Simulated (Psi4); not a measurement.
# C3HO (SMILES [CH]=C=C=O): levels of theory compared

Aim: a comparison of 3 runs (UHF/STO-3G, UTPSSh/cc-pVDZ, EOM-CCSD/6-31G) of C3HO. 

The results are computed with Psi4 1.11.

**1. The molecule**

The species is C3HO (5 atoms), typed as a doublet with charge 0. As SMILES, `[CH]=C=C=O`. The shape is that of a GFN2-xTB optimisation.

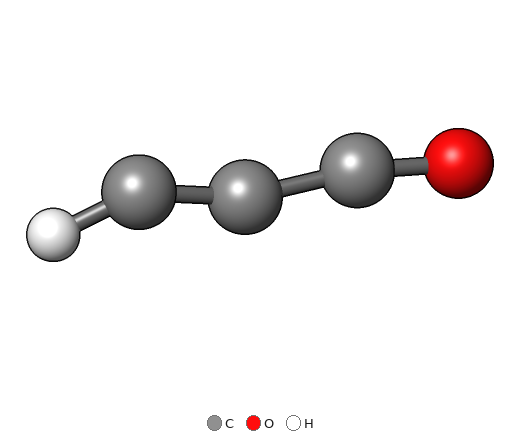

Viewed from a chosen angle; carbon grey, oxygen red, hydrogen white.

**2. Energy and gradient at UHF/STO-3G (run 1)**

Input file c3ho.py:

```python
import psi4

psi4.set_memory(1600000000)
psi4.set_num_threads(1)
psi4.set_output_file('run.log', False)

m = psi4.geometry("""
0 2
C     -0.223530     1.255810    -0.274060
C     -0.061950     0.034640    -0.050480
C      0.402120    -1.089620     0.408370
O      0.664770    -2.192990     0.702840
H     -0.781410     1.992160    -0.786660
symmetry c1
""")

psi4.set_options({
    'reference': 'uhf',
    'puream': True,
    'e_convergence': 1e-09,
    'd_convergence': 1e-06,
    'scf_type': 'pk',
    'maxiter': 100,
    'mom_start': 5,
})

E, wfn = psi4.gradient("hf/STO-3G", return_wfn=True)
print('gradient / Eh bohr^-1')
print(E.np.round(6))
print(f'energy = {wfn.energy():.10f} Eh')
```

Command:

```
$ python c3ho.py
```

run.log:

```text
INFO     [psi4.driver.task_planner:259] PLANNING Atomic:  keywords={'D_CONVERGENCE': 1e-06, 'E_CONVERGENCE': 1e-09, 'MAXITER': 100, 'MOM_START': 5, 'PUREAM': 1, 'REFERENCE': 'UHF', 'SCF_TYPE': 'PK', 'function_kwargs': {}}
INFO     [psi4.driver.driver:644] Compute gradient(): method=hf, basis=sto-3g, molecule=default, nre=82.5524255484112
INFO     [psi4.driver.driver:647] Return gradient(): -186.46614171147888
INFO     [psi4.driver.driver:648] [[-0.00241334 -0.03297883  0.00051477]
 [ 0.00070836  0.03379015 -0.00181257]
 [ 0.01898016 -0.11935344  0.02400215]
 [-0.02732825  0.13249843 -0.03189758]
 [ 0.01005308 -0.01395631  0.00919324]]

    h
    h
    h

    -----------------------------------------------------------------------

[... 120 lines left out ...]
   @UHF iter   4:  -186.44159486215304   -4.61810e-03   1.60064e-03 DIIS/ADIIS
[... 6 lines left out ...]
   @UHF iter  64:  -186.46605745549095   -7.30312e-06   5.35159e-05 DIIS/MOM
[... 5 lines left out ...]
   @UHF iter  70:  -186.46614160272338   -1.42548e-06   5.69717e-06 DIIS/MOM
[... 8 lines left out ...]
   @S^2 Expected:                7.500000000E-01
[... 46 lines left out ...]
    Nuclear Repulsion Energy =             82.5524255484111933
[... 28 lines left out ...]
 Dipole Z            :          0.7600400           -0.9377380           -0.1776980
[... 25 lines left out ...]
  Nuclear repulsion =   82.552425548411193

  ==> Basis Set <==

  Basis Set: STO-3G
    Blend: STO-3G
    Number of shells: 13
    Number of basis functions: 21
    Number of Cartesian functions: 21
    Spherical Harmonics?: true
    Max angular momentum: 1

  ==> DirectJKGrad: Integral-Direct SCF Gradients <==

    Gradient:                    1
    J tasked:                  Yes
    K tasked:                  Yes
    wK tasked:                  No
    Integrals threads:           1
    Schwarz Cutoff:          1E-12

  -Total Gradient:
     Atom            X                  Y                   Z
    ------   -----------------  -----------------  -----------------
       1       -0.002413338433    -0.032978827896     0.000514768332
       2        0.000708355162     0.033790147986    -0.001812572447
       3        0.018980156348    -0.119353442641     0.024002149281
       4       -0.027328250289     0.132498431928    -0.031897584865
       5        0.010053077211    -0.013956309376     0.009193239699

	total time  =          1 seconds =       0.02 minutes
```

Standard output:

```text
gradient / Eh bohr^-1
[[-0.002413 -0.032979  0.000515]
 [ 0.000708  0.03379  -0.001813]
 [ 0.01898  -0.119353  0.024002]
 [-0.027328  0.132498 -0.031898]
 [ 0.010053 -0.013956  0.009193]]
energy = -186.4661417115 Eh
```

It took 2 s on 1 thread of Intel Xeon Platinum 8488C (Sapphire Rapids), shared host; peak memory 0.18 GiB.

**3. The energy at UTPSSh/cc-pVDZ (run 2)**

Input file c3ho.xyz:

```xyz
5
C3HO
C     -0.223530     1.255810    -0.274060
C     -0.061950     0.034640    -0.050480
C      0.402120    -1.089620     0.408370
O      0.664770    -2.192990     0.702840
H     -0.781410     1.992160    -0.786660
```

Input file run.py:

```python
import psi4

psi4.set_memory(1600000000)
psi4.set_num_threads(1)
psi4.set_output_file('output.dat', False)

with open('c3ho.xyz') as f:
    atoms = ''.join(f.readlines()[2:])
molecule = psi4.geometry('0 2\n' + atoms + 'symmetry c1\nno_reorient\nno_com')

psi4.set_options({
    'reference': 'uks',
    'puream': True,
    'e_convergence': 1e-09,
    'd_convergence': 1e-08,
    'scf_type': 'pk',
    'dft_radial_points': 99,
    'dft_spherical_points': 590,
    'maxiter': 200,
})

e, wfn = psi4.energy("tpssh/cc-pVDZ", return_wfn=True)
print('E =', round(e, 9))
```

Command:

```
$ python run.py
```

output.dat:

```text
Psi4 1.11 release

   => Loading Basis Set <=

    Name: CC-PVDZ
    Role: ORBITAL
    Keyword: BASIS

         ---------------------------------------------------------
                                   SCF
                              UKS Reference
                        1 Threads,   1525 MiB Core
         ---------------------------------------------------------

  ==> Geometry <==

    Molecular point group: c1
    Full point group: C1

    Geometry (in Angstrom), charge = 0, multiplicity = 2:

[... 140 lines left out ...]
   @UKS iter   1:  -189.85638995855260   -3.49167e-01   8.91441e-03 ADIIS/DIIS
[... 4 lines left out ...]
   @UKS iter   6:  -190.02811403647502   -1.98664e-04   4.33008e-04 ADIIS/DIIS
[... 4 lines left out ...]
   @UKS iter  11:  -190.02847677892106   -2.97182e-07   1.24580e-06 DIIS
[... 4 lines left out ...]
   @UKS iter  16:  -190.02847679802065   -1.10845e-12   3.03118e-09 DIIS
[... 12 lines left out ...]
   @S   Expected:                5.000000000E-01
[... 49 lines left out ...]
    One-Electron Energy =                -419.8453404148515347
[... 4 lines left out ...]
    Total Energy =                       -190.0284767980206482
[... 10 lines left out ...]
Computation Completed

Properties will be evaluated at   0.000000,   0.000000,   0.000000 [a0]

Properties computed using the SCF density matrix

 Multipole Moments:

 ------------------------------------------------------------------------------------
     Multipole            Electronic (a.u.)      Nuclear  (a.u.)        Total (a.u.)
 ------------------------------------------------------------------------------------

 L = 1.  Multiply by 2.5417464519 to convert [e a0] to [Debye]
 Dipole X            :        -10.1712588            9.8957209           -0.2755378
 Dipole Y            :         27.6187662          -27.1114850            0.5072812
 Dipole Z            :        -10.3527928           10.0893234           -0.2634695
 Magnitude           :                                                    0.6345640

 ------------------------------------------------------------------------------------

	total time  =         35 seconds =       0.58 minutes
```

Standard output:

```text
E = -190.028476798
```

Wall time 37 s (1 thread of Intel Xeon Platinum 8488C (Sapphire Rapids), shared host); peak memory 0.82 GiB.

**4. The excited states at EOM-CCSD/6-31G (DKH2) (run 3)**

Input file input.dat:

```
memory 1.6 GB

molecule {
  0 2
  C     -0.223530     1.255810    -0.274060
  C     -0.061950     0.034640    -0.050480
  C      0.402120    -1.089620     0.408370
  O      0.664770    -2.192990     0.702840
  H     -0.781410     1.992160    -0.786660
  symmetry c1
  no_reorient
  no_com
}

set {
  basis 6-31G
  reference uhf
  scf_type pk
  freeze_core true
  roots_per_irrep [3]
  relativistic dkh
  dkh_order 2
}

e, wfn = energy("eom-ccsd", return_wfn=True)
print_variables()
```

Command:

```
$ psi4 -n 1 input.dat output.dat
```

output.dat:

```text
Psi4 1.11 release

Relativistic analytic gradients are not implemented yet, re-routing to finite differences.

   => Loading Basis Set <=

    Name: 6-31G
    Role: ORBITAL
    Keyword: BASIS

         ---------------------------------------------------------
                                   SCF
                              UHF Reference
                        1 Threads,   1525 MiB Core
         ---------------------------------------------------------

  ==> Geometry <==

    Molecular point group: c1
    Full point group: C1

    Geometry (in Angstrom), charge = 0, multiplicity = 2:

[... 102 lines left out ...]
   @UHF iter   7:  -188.92329159552483   -8.02389e-04   3.18090e-04 DIIS/ADIIS
[... 25 lines left out ...]
   @Spin Contamination Metric:   4.961628227E-01
[... 227 lines left out ...]
	Reference energy             =   -188.92868448035864
[... 425 lines left out ...]
	Putting into environment energy for root of R irrep 1 and root 3.
[... 30 lines left out ...]
  "CC ROOT 2 CORRELATION ENERGY - A TRANSITION"   =>       0.147116449588
[... 27 lines left out ...]
  "CCSD ROOT 1 CORRELATION ENERGY"                =>       0.018210140744
[... 42 lines left out ...]
  "SCF TOTAL ENERGY"                              =>    -188.928684480358
[... 2 lines left out ...]
  Array Variable Map:
  ----------------------------------------------------------------------------
  "CURRENT DIPOLE"                                =>      -0.385976325621 ... -0.392897288607 1 by 3
  "SCF DIPOLE"                                    =>      -0.385976325621 ... -0.392897288607 1 by 3
  "SCF TOTAL ENERGIES"                            =>    -187.983204576711 ... -188.928684480358 1 by 29

    Psi4 run time: 0:00:15.79
```

Wall time 17 s (1 thread of Intel Xeon Platinum 8488C (Sapphire Rapids), shared host); peak memory 0.2 GiB.

The roots found:

| excited state | energy (eV) |
| --- | --- |
| 1 | 0.496 |
| 2 | 4.003 |
| 3 | 4.530 |

**5. The series**

| run | level | task | density convergence threshold | SCF iteration cap | energy (Eh) | dipole moment (D) | ⟨S²⟩ | wall time |
| --- | --- | --- | --- | --- | --- | --- | --- | --- |
| 1 | UHF/STO-3G | gradient | 1e-06 | 100 | -186.466142 | 1.33 | 1.571 | 2 s |
| 2 | UTPSSh/cc-pVDZ | energy | 1e-08 | 200 | -190.028477 | 1.61 | 0.765 | 37 s |
| 3 | EOM-CCSD/6-31G (DKH2) | excited | – | – | -189.306118 | – | 1.246 | 17 s |

**6. Results**

| quantity | value |
| --- | --- |
| run 3: ground-state or mean-field energy | -189.30612 Eh |
| run 3: HOMO energy (Hartree–Fock orbitals) (highest over α and β) | -8.87 eV |
| run 3: LUMO energy (Hartree–Fock orbitals) (lowest over α and β) | 1.41 eV |
| run 3: ⟨S²⟩ | 1.246 |
| run 3: T1 diagnostic | 0.080 |
| run 3: lowest excitation energy | 0.50 eV |

What this shows: Spin contamination: run 1 ⟨S²⟩ = 1.57, run 3 ⟨S²⟩ = 1.25. All runs together took 56 s, the longest 37 s.
